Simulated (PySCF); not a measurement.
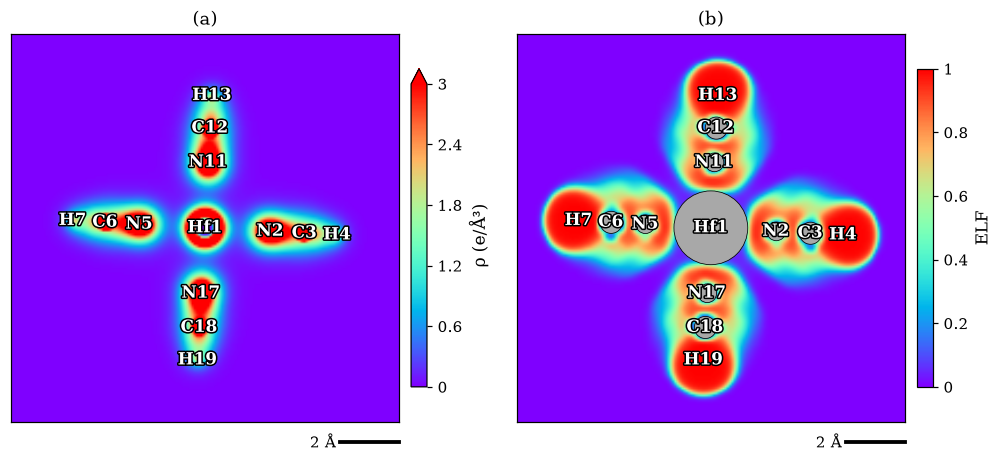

*C₆H₆HfN₆ (charge +4). (a) electron density; (b) electron localisation function on the plane of atoms N5, Hf1 and N17. Grey discs cover the atomic cores in the ELF map.*

Core potentials replace the inner electrons of Hf.

All numbers below come from RKS BP86, Hf def2-SVP with ECP60, N def2-SVP, C def2-SVP, H def2-SVP; non-relativistic Hamiltonian with scalar-relativistic core potentials where named; density fitting in PySCF.

```
atom    x (Å)    y (Å)    z (Å)
  Hf   0.0000   0.0000   0.0000
   N   0.0000   0.0000   2.2379
   C   0.0000   0.0000   3.4088
   H   0.0000   0.0000   4.5218
   N   0.0000   0.0000  -2.2379
   C   0.0000   0.0000  -3.4088
   H   0.0000   0.0000  -4.5218
   N   2.2379   0.0000   0.0000
   C   3.4088   0.0000   0.0000
   H   4.5218   0.0000   0.0000
   N   0.0000   2.2379   0.0000
   C   0.0000   3.4088   0.0000
   H   0.0000   4.5218   0.0000
   N  -2.2379   0.0000   0.0000
   C  -3.4088   0.0000   0.0000
   H  -4.5218   0.0000   0.0000
   N   0.0000  -2.2379   0.0000
   C   0.0000  -3.4088   0.0000
   H   0.0000  -4.5218   0.0000
```

What do the fields say about this system?

- Atoms in the plane: Hf, N, C and H.
- C–N (1.17 Å): ρ at the midpoint is about 3.4 e/Å³; the ELF peaks at about 0.85 between the atoms: a multiple bond.
- Hf–N (2.24 Å): the density is about 0.48 e/Å³ at the midpoint; the ELF peaks at about 0.95 in the valence shell of N, 0.7 Å from its nucleus, and is about 0.20 at the midpoint.
- C–H (1.11 Å): ρ at the midpoint is about 2.1 e/Å³; the ELF climbs to about 1 towards the hydrogen, as it does in any bond to H (a covalent bond by its length).

Timing: the PySCF run behind this (19 atoms in its input) took 18 s of wall time on 4 threads of Intel Xeon 6975P-C (Granite Rapids). The host was shared with other jobs, which can slow a run.
